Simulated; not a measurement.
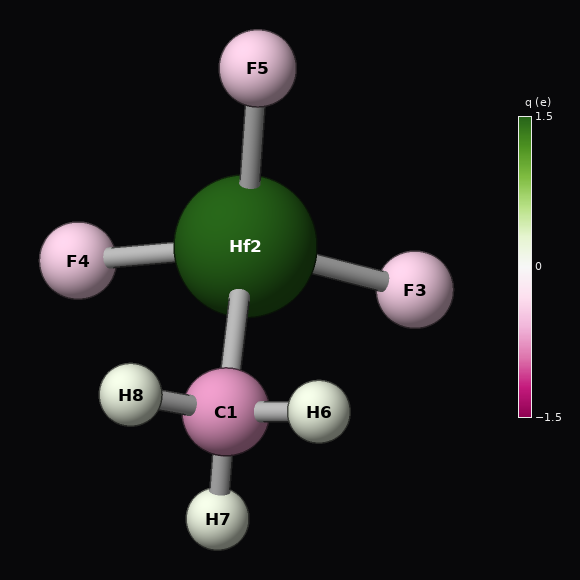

Atoms are coloured by their Mulliken charges. Charge 0, singlet. The computed structure is the end point of a PBE0-D4/def2-TZVP optimisation. No frequency run is at hand to confirm it as a minimum. Properties computed with RKS PBE0-D4/def2-TZVP, core potentials on Hf.

List the Mulliken charges.

```tsv
atom	value (e)
C1	−0.73
Hf2	1.50
F3	−0.42
F4	−0.42
F5	−0.42
H6	0.16
H7	0.16
H8	0.16
```

Mulliken values depend strongly on the basis set and can even reverse the polarity of a bond.

A run of the PBE0-D4/def2-TZVP relaxation behind this (8 atoms in its input) needed 16 s (wall time) on 4 threads of Arm Neoverse V2. The host was shared with other jobs. The program was a development build.
